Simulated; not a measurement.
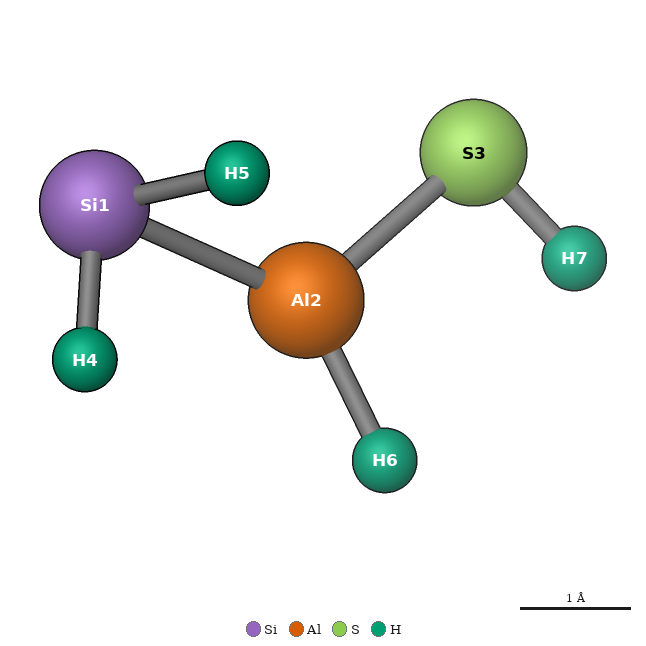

Orthographic view with a scale bar. Charge −1, singlet. Computed geometry: PBE0-D4/def2-TZVPD optimisation. No frequency run is at hand to confirm it as a minimum.

Write Cartesian coordinates in Å in the frame of the picture: x to the right, y up, z towards the viewer, origin at the mean of the atomic positions.

```xyz
7
AlH4SSi
Si  -1.95   0.62   0.73
Al  -0.02  -0.25  -0.35
S    1.51   1.10  -1.38
H   -2.04  -0.79   1.35
H   -0.65   0.91   1.56
H    0.70  -1.71  -0.38
H    2.43   0.13  -1.53
```

Run time: the PBE0-D4/def2-TZVPD relaxation behind this (7 atoms in its input) took 28 s (wall time) on 2 threads of Intel Xeon 6975P-C. The host was shared, and the program was a development build.
